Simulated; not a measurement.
# Bands of 1T-PbBrI monolayer along high-symmetry lines

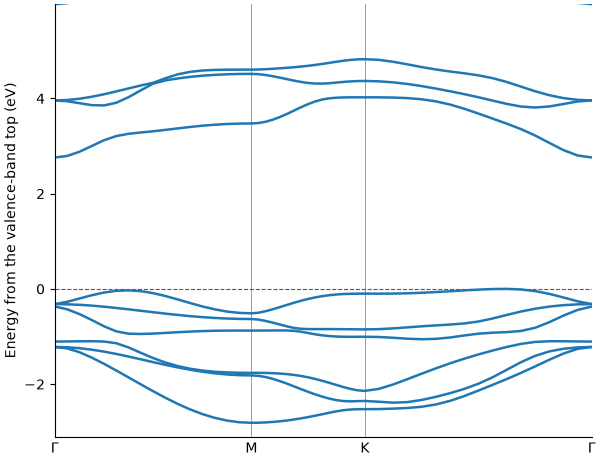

1T-PbBrI monolayer, with a = 4.473 Å in the plane. The bands below were computed with PBE (a plane-wave cutoff of 420 eV and 12 × 12 × 1 k-points). Zero is the top of the valence band.

On the lines shown, the highest filled state is between Γ and K (about 37 % of the way from Γ), the lowest empty one at Γ. The gap between them is 2.76 eV and indirect; the smallest vertical gap is 3.06 eV, between Γ and M (about 6 % of the way from Γ). The top valence bands (6 of them) reach down to −2.8 eV. PBE as a rule gives too small a gap, so the measured one is probably larger. Spin–orbit coupling is left out.

| point | highest filled (eV) | lowest empty (eV) | difference (eV) |
| --- | --- | --- | --- |
| Γ | −0.32 | 2.76 | 3.08 |
| M | −0.51 | 3.47 | 3.99 |
| K | −0.10 | 4.02 | 4.12 |

Run time: 5.7 s on 2 threads of AMD EPYC 9R45 (Zen 5), shared host (SCF, bands and DOS, PBE-D3(BJ), PbIBr, 3 atoms, k-mesh 12×12×1, cutoff 420 eV).
